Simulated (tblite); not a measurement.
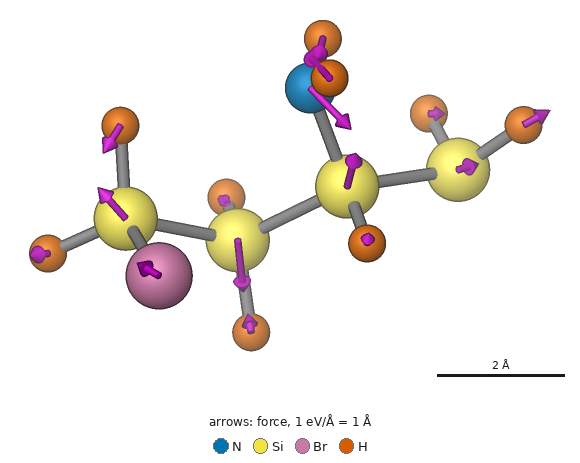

Starting geometry of Si$_{4}$NH$_{9}$Br (multiplicity 2) with the computed forces as purple arrows. A ball-and-stick model, seen from a free direction.

Level of theory: GFN2-xTB geometry optimisation, gas phase (tblite 0.8.0). 

> Is this structure relaxed? If not, where do the atoms go?

It isn't relaxed: the largest force vector, on an H atom, is 1.43 eV/Å. The final displacements have little in common with the starting forces (cosine between the two patterns 0.16). The atom that moves furthest after the best rigid fit is an H atom (2.20 Å). Largest moves by element: H 2.20 Å, Si 0.51 Å, Br 0.42 Å, N 0.34 Å. Some distances before and after: Si–Si 2.241 → 2.341 Å, Si–Si 2.236 → 2.318 Å, Si–Si 2.239 → 2.290 Å, N–Si 1.783 → 1.738 Å. Bond angles that change, for instance: Si–Si–Si 104.5° → 119.3°, Si–Si–H 106.1° → 118.4°, Si–Si–Si 109.6° → 121.6°. Among other motions, groups turn about Si–Si by about 110°, N–Si by about 20°. After 151 geometry steps the energy has fallen by 16.7 kcal/mol.

Cost: the GFN2-xTB geometry optimisation behind this (15 atoms in its input) needed 1.4 s (wall time) on one thread of Arm Neoverse V2, with a peak memory of 0.18 GiB. The host was shared with other jobs.
